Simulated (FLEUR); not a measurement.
# 3 ML Co on Ir(111), 3 substrate layers: anisotropy by force theorems, part 2 of 2

One state of 3 ML Co on Ir(111), 3 substrate layers is converged without symmetry. Force theorems then give its anisotropy.

FLEUR MaX-R8.1; PBE; all-electron FLAPW film, Dirac cores, scalar-relativistic bands.

So far. Step 2 (Self-consistent state): After 75 cycles the largest moment stands at 1.90 μB.

## (5) Spin–orbit coupling, moments along z

Level of this step: PBE; all-electron FLAPW film, Dirac cores, scalar-relativistic bands with spin-orbit coupling (FLEUR).

Spin–orbit coupling ties the spins to the lattice and lets orbital moments form.

A new self-consistent run of the start ferro +++, with the moments along z. The k list default-1 (kpts.xml, not shown) is a Γ-centred 27×27×1 mesh.

The input, inp.xml:

```
<?xml version="1.0" encoding="UTF-8" standalone="no"?>
<fleurInput fleurInputVersion="0.39">
   <comment>
      CoIr
   </comment>
   <calculationSetup>
      <cutoffs Kmax="3.66" Gmax="11.0" GmaxXC="11.0" numbands="216"/>
      <scfLoop itmax="150" minDistance="0.00002" maxIterBroyd="15" imix="Anderson" alpha="0.03" precondParam="0.0" spinf="2.0" sdNocoIR="T"/>
      <coreElectrons ctail="T" frcor="F" kcrel="0" coretail_lmax="0"/>
      <xcFunctional name="pbe" relativisticCorrections="F"/>
      <magnetism jspins="2"/>
      <soc l_soc="T" theta="0.0" phi="0.0" spav="F"/>
      <expertModes spex="0" secvar="F"/>
      <geometryOptimization l_f="F" forcealpha="1.0" forcemix="BFGS" epsdisp="0.00001" epsforce="0.00001"/>
      <ldaU l_linMix="F" mixParam="0.05" spinf="1.0"/>
   </calculationSetup>
   <cell>
      <bzIntegration valenceElectrons="96.0" mode="hist" fermiSmearingEnergy="0.00183747">
         <kPointListSelection listName="default-1"/>
         <xi:include xmlns:xi="http://www.w3.org/2001/XInclude" href="kpts.xml"> </xi:include>
      </bzIntegration>
      <xi:include xmlns:xi="http://www.w3.org/2001/XInclude" href="sym.xml"> </xi:include>
      <filmLattice scale="1.0" dVac="25.36" dTilda="27.86">
         <bravaisMatrixFilm>
            <row-1>    5.1298510166768621    -0.0000001111158961</row-1>
            <row-2>   -2.5649254121041283     4.4425813536382073</row-2>
         </bravaisMatrixFilm>
         <vacuumEnergyParameters vacuum="1" spinUp="-.25" spinDown="-.25"/>
         <vacuumEnergyParameters vacuum="2" spinUp="-.25" spinDown="-.25"/>
      </filmLattice>
   </cell>
   <atomSpecies>
      <species name="Iridium (Ir)" element="Ir" atomicNumber="77">
         <mtSphere radius="2.44" gridPoints="807" logIncrement="0.017"/>
         <atomicCutoffs lmax="10" lnonsphr="8"/>
         <electronConfig flipSpins="F">
            <coreConfig>(1s1/2) (2s1/2) (2p1/2) (2p3/2) (3s1/2) (3p1/2) (3p3/2) (4s1/2) (3d3/2) (3d5/2) (4p1/2) (4p3/2) (5s1/2) (4d3/2) (4d5/2) (4f5/2) (4f7/2)</coreConfig>
            <valenceConfig>(5p1/2) (5p3/2) (6s1/2) (5d3/2) (5d5/2)</valenceConfig>
            <stateOccupation state="(5d3/2)" spinUp="1.400000" spinDown="1.400000"/>
            <stateOccupation state="(5d5/2)" spinUp="2.100000" spinDown="2.100000"/>
         </electronConfig>
         <energyParameters s="6" p="6" d="5" f="5"/>
         <lo type="SCLO" l="1" n="5" eDeriv="0"/>
      </species>
      <species name="Cobalt (Co2.000" element="Co" atomicNumber="27">
         <mtSphere radius="2.24" gridPoints="741" logIncrement="0.016"/>
         <atomicCutoffs lmax="8" lnonsphr="6"/>
         <electronConfig flipSpins="F">
            <coreConfig>(1s1/2) (2s1/2) (2p1/2) (2p3/2)</coreConfig>
            <valenceConfig>(3s1/2) (3p1/2) (3p3/2) (4s1/2) (3d3/2) (3d5/2)</valenceConfig>
            <stateOccupation state="(3d3/2)" spinUp="1.5" spinDown="1.3"/>
            <stateOccupation state="(3d5/2)" spinUp="3.0" spinDown="1.2"/>
         </electronConfig>
         <energyParameters s="4" p="4" d="3" f="4"/>
         <lo type="SCLO" l="0" n="3" eDeriv="0"/>
         <lo type="SCLO" l="1" n="3" eDeriv="0"/>
      </species>
   </atomSpecies>
   <atomGroups>
      <atomGroup species="Iridium (Ir)">
         <filmPos label="                   1">.0000000000 .0000000000 -9.8378477859</filmPos>
         <force calculate="T" relaxXYZ="TTT"/>
      </atomGroup>
      <atomGroup species="Iridium (Ir)">
         <filmPos label="                   2">-1.000/3.000 1.000/3.000 -5.6494448121</filmPos>
         <force calculate="T" relaxXYZ="TTT"/>
      </atomGroup>
      <atomGroup species="Iridium (Ir)">
         <filmPos label="                   3">1.000/3.000 -1.000/3.000 -1.4610418383</filmPos>
         <force calculate="T" relaxXYZ="TTT"/>
      </atomGroup>
      <atomGroup species="Cobalt (Co2.000">
         <filmPos label="                   4">.0000000000 .0000000000 2.4764961323</filmPos>
         <force calculate="T" relaxXYZ="TTT"/>
      </atomGroup>
      <atomGroup species="Cobalt (Co2.000">
         <filmPos label="                   5">-1.000/3.000 1.000/3.000 6.1571719591</filmPos>
         <force calculate="T" relaxXYZ="TTT"/>
      </atomGroup>
      <atomGroup species="Cobalt (Co2.000">
         <filmPos label="                   6">1.000/3.000 -1.000/3.000 9.8378477859</filmPos>
         <force calculate="T" relaxXYZ="TTT"/>
      </atomGroup>
   </atomGroups>
   <output dos="F" band="F" slice="F">
      <bandDOS minEnergy="-.5*Htr" maxEnergy="0.5*Htr" sigma="0.015" storeEVData="T"/>
      <plotting iplot="0" polar="F">
         <plot TwoD="T" vec1="  1.0  0.0  0.0" vec2="  0.0  1.0  0.0" vec3="  0.0  0.0  1.0" zero="  0.0  0.0 -0.5" file="plot"/>
      </plotting>
      <moessbauerParams electricFieldGradient="F" isomerShift="F" coreHyperfine="F" valenceHyperfine="F"/>
   </output>
</fleurInput>
```

The input, crystal.txt:

```
CoIr
&input film=T cartesian=F /
2.71460025339  -0.00000005880  0.00000000000
-1.35730007577  2.35091280996  0.00000000000
0.00000000000  0.00000000000  1.00000000000
1.8897261246
1.0 1.0 1.0

6
77 0.00000000000  0.00000000000  -9.83784778588
77 0.66666666667  0.33333333333  -5.64944481209
77 0.33333333333  0.66666666667  -1.46104183830
27 0.00000000000  0.00000000000  2.47649613228 : 2.000
27 0.66666666667  0.33333333333  6.15717195908 : 2.000
27 0.33333333333  0.66666666667  9.83784778588 : 2.000

&soc 0.0000000 0.0000000 /
&kpt div1=27 div2=27 div3=1 gamma=T /
```

Started as:

```sh
$ OMP_NUM_THREADS=1 inpgen -f crystal.txt > inpgen.log  # inp.xml is then edited as shown
$ OMP_NUM_THREADS=1 mpirun -n 8 fleur_MPI > fleur.log
```

Output:

```text
[banner, memory and clock lines left out]
Welcome to FLEUR        (www.flapw.de)
      MaX-Release 8.1          (www.max-centre.eu)

 ========== k-point set info ==========
 Selected k-point list: default-1
 k-point list type: mesh
 0 x 0 x 0
 Number of k points: 248

 [... set-up left out ...]
 Iteration:     1   Distance:      35.04320937 me/bohr^3
 Iteration:     2   Distance:      59.22082752 me/bohr^3
 Iteration:     3   Distance:      49.62396195 me/bohr^3
 Iteration:     4   Distance:      35.36995171 me/bohr^3
 Iteration:     5   Distance:      36.66192814 me/bohr^3
 Iteration:     6   Distance:      32.23079274 me/bohr^3
 Iteration:     7   Distance:      23.30976706 me/bohr^3
 Iteration:     8   Distance:      14.40711425 me/bohr^3
[... lines left out ...]
[... 11 iterations left out ...]
[... lines left out ...]
 Iteration:    26   Distance:       1.82627086 me/bohr^3
 Iteration:    27   Distance:       0.88097366 me/bohr^3
 Iteration:    28   Distance:       0.83812582 me/bohr^3
 Iteration:    29   Distance:       1.08573075 me/bohr^3
 Iteration:    30   Distance:       6.97164667 me/bohr^3
 Iteration:    31   Distance:       1.74455447 me/bohr^3

--- out.xml (last complete iteration) ---
<iteration numberForCurrentRun="   31" overallNumber="   31">
         [... left out ...]
         <bandgap value="0.0000000000" units="eV"/>
         <sumValenceSingleParticleEnergies value="-114.7698097374" units="Htr"/>
         <FermiEnergy value="-0.1700800333" units="Htr"/>
         [... left out ...]
         <magneticMomentsInMTSpheres units="muBohr">
            <globalMagMoment atomType="1" vec="0.00000   0.00000  -0.06019"/>
            <globalMagMoment atomType="2" vec="0.00000   0.00000  -0.05984"/>
            <globalMagMoment atomType="3" vec="0.00000   0.00000   0.09233"/>
            <globalMagMoment atomType="4" vec="0.00000   0.00000   1.75598"/>
            <globalMagMoment atomType="5" vec="0.00000   0.00000   1.90957"/>
            <globalMagMoment atomType="6" vec="0.00000   0.00000   1.96445"/>
         </magneticMomentsInMTSpheres>
         <orbitalMomentsInMTSpheres units="muBohr">
            <globalMagMoment atomType="1" vec="0.00000   0.00000  -0.00553"/>
            <globalMagMoment atomType="2" vec="0.00000   0.00000  -0.01310"/>
            <globalMagMoment atomType="3" vec="0.00000   0.00000  -0.00192"/>
            <globalMagMoment atomType="4" vec="0.00000   0.00000   0.09436"/>
            <globalMagMoment atomType="5" vec="0.00000   0.00000   0.09604"/>
            <globalMagMoment atomType="6" vec="0.00000   0.00000   0.12784"/>
         </orbitalMomentsInMTSpheres>
         [... left out ...]
         <totalEnergy value="   -57754.9022176817" units="Htr">
            <sumOfEigenvalues value="   -35463.9013520795">
               <coreElectrons value="-35349.1315423422"/>
               <valenceElectrons value="-114.7698097374"/>
            </sumOfEigenvalues>
         [... left out ...]
            <freeEnergy value="-57754.9045089215"/>
            <extrapolationTo0K value="-57754.9033633016"/>
         </totalEnergy>
         <densityConvergence units="me/bohr^3">
            <chargeDensity spin="1" distance="0.4733422887"/>
            <chargeDensity spin="2" distance="1.5301371988"/>
            <overallChargeDensity distance="1.7445544715"/>
            <spinDensity distance="1.4447405424"/>
         </densityConvergence>
      </iteration>
```

Run time: 35 min. Hardware: 8 MPI ranks of Arm Neoverse V2, shared host; peak memory 3.2 GiB.

The run was cut off at its time limit.

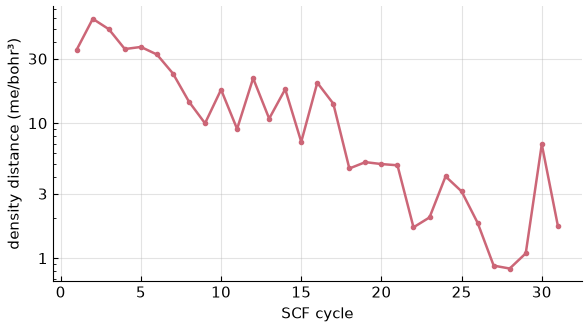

Distance of input and output densities by cycle.

After 31 cycles the density distance stands at 1.7 me/bohr³, above the threshold of 2e-05.

## (6) What came out

```json
{
  "reference state": "ferromagnetic, with opposed induced moments",
  "largest sphere moment": "1.90 μB",
  "easy direction of those tried": "z",
  "energy along x less z, force theorem": "0.886 meV a primitive cell"
}
```

**Reading.** By the force theorem the moments prefer z; shape anisotropy is not in it, and in a film it favours the plane. The difference for the second direction goes from 1.1 meV (mesh 17×17×1, 192 states, 24 min of CPU time) to 0.89 meV (mesh 27×27×1, 192 states, 59 min), so it is not converged. The self-consistent run with spin–orbit coupling gave no result. The state was typed, and no other order was converged beside it, so it need not be the ground state. A substrate of 3 unrelaxed layers is a model; thickness and relaxation can move these numbers.

[Logs and program files are shortened in this print: banners, set-up blocks, solver, clock and traceback lines can be left out without a mark of their own.]

[Logs are printed without paths, hosts, clocks, repeated set-up lines and the standing remarks that a program may print on its own settings, such as how far it seeks lower states.]

[Hosts, paths, dates, database ids (printed as entryN), source tags and the programs' standing remarks are cut or masked in the printed files.]

[Where a cell is said to come from a database of computed structures, the database is the Materials Project.]
